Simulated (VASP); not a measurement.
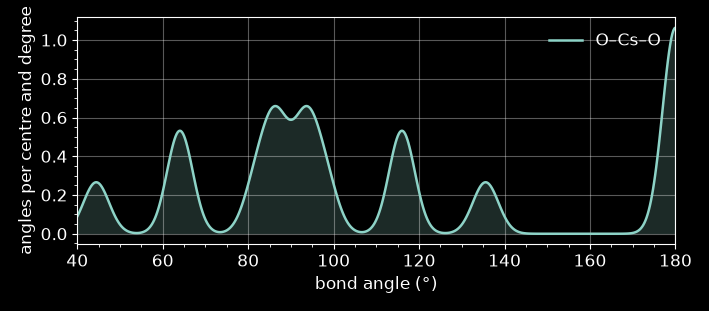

Bond-angle distributions computed from the structure of CsClO2; each angle is a Gaussian of σ = 3.0°. Bonds counted: Cs–O up to 3.78 Å. Basis of the simulation: a cell listed in the Materials Project, as set up for an electronic-structure calculation.

Question: Where do the angles cluster?

Answer: O–Cs–O: 44° (2 per centre); 64° (4 per centre); 82–98° (12 per centre); 116° (4 per centre); 136° (2 per centre); 180° (4 per centre)

The structure has space group Cmcm (No. 63); other forms of this composition would give other results.

Cost: the PBE single point behind this (8 atoms in its input) took 3.6 min of wall time on one MPI rank of Intel Xeon Platinum 8259CL (Skylake/Cascade Lake). The host was shared with other jobs.
